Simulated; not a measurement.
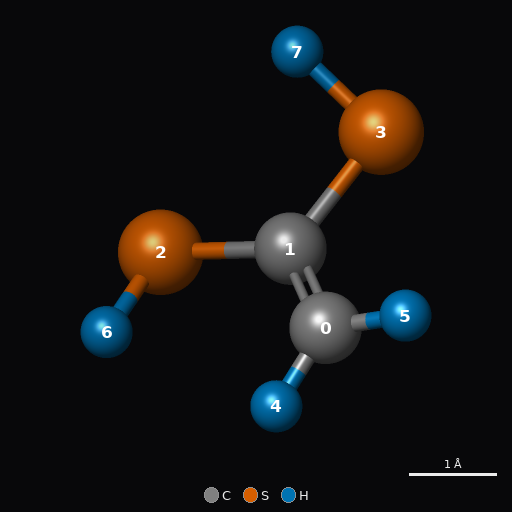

The picture shows the input geometry. Atoms are numbered from 0, in the order of the input.

Input file:

```yaml
crystal:
  periodic: [false, false, false]
  atoms:
    - {symbol: C, position_ang: [-0.254163, 0.986725, -0.613130]}
    - {symbol: C, position_ang: [-0.106001, -0.201854, -0.032624]}
    - {symbol: S, position_ang: [1.416775, -1.023085, 0.266313]}
    - {symbol: S, position_ang: [-1.511363, -1.170439, 0.394579]}
    - {symbol: H, position_ang: [0.592493, 1.533206, -1.009654]}
    - {symbol: H, position_ang: [-1.236807, 1.430323, -0.710046]}
    - {symbol: H, position_ang: [2.209198, 0.050784, 0.104657]}
    - {symbol: H, position_ang: [-1.018031, -1.662761, 1.544206]}
basis:
  gaussian: {orbitals: "6-31G*"}
hamiltonian: {xc: {name: r2SCAN}, dispersion: d4}
md: {timestep: 0.5 fs, n_steps: 50, ensemble: nvt_langevin, temperature: 1000, initial_velocities: maxwell_boltzmann, friction: 0.01, seed: 783}
```

Command:

```sh
dft run in.yaml --threads 2 --pin off --events-out ev --progress --plain --max-ram 4352MiB
```

What the program printed (its end):

```
mean field -23804.60004372 eV, -874.8029162694 hartree, gradient 2.0e-5 eV, S^2 0.000000; 1 other end points of the search recorded, 0 dependent functions left out
the calculation of the forces begins
reference -23804.60005135 eV, -874.8029165498 hartree; 24, 24 occupied and 52, 52 virtual orbitals, 930 factors
md step    50: t =    25.00 fs  T =   539.1 K  F+E_penalty+E_count = -23804.64663010 eV  E_kin = 0.557445 eV  (48 SCF iters)
Total energy: -23804.64663773 eV, -874.8046285677 hartree
Atom 0 at    -0.244949     1.039554    -0.590892 Å, force    -0.676779     3.461893    -1.315578 eV/Å
Atom 1 at    -0.105470    -0.141506    -0.119900 Å, force     0.173920    -3.919966     2.210523 eV/Å
Atom 2 at     1.391783    -1.011672     0.453239 Å, force    -2.235212    -1.396434     0.317255 eV/Å
Atom 3 at    -1.525152    -1.214582     0.337044 Å, force     0.789557     0.744573    -0.401242 eV/Å
Atom 4 at     0.548101     1.723344    -0.811571 Å, force     0.784119     0.155627    -0.034027 eV/Å
Atom 5 at    -1.218220     1.493740    -0.745529 Å, force    -0.281236    -0.281521    -0.129526 eV/Å
Atom 6 at     2.294180    -0.181836     0.142178 Å, force     1.849875     2.023336    -0.837319 eV/Å
Atom 7 at    -0.623261    -2.172702     0.558997 Å, force    -0.404245    -0.787508     0.189916 eV/Å
Dipole moment:     0.257271     0.213873    -0.086332 e Å
```

Self-consistency was reached.

Cost: the run behind this (8 atoms in its input) needed 2 min on 2 threads of Arm Neoverse V1. The host was shared, so the time is rough. The program was a development build.
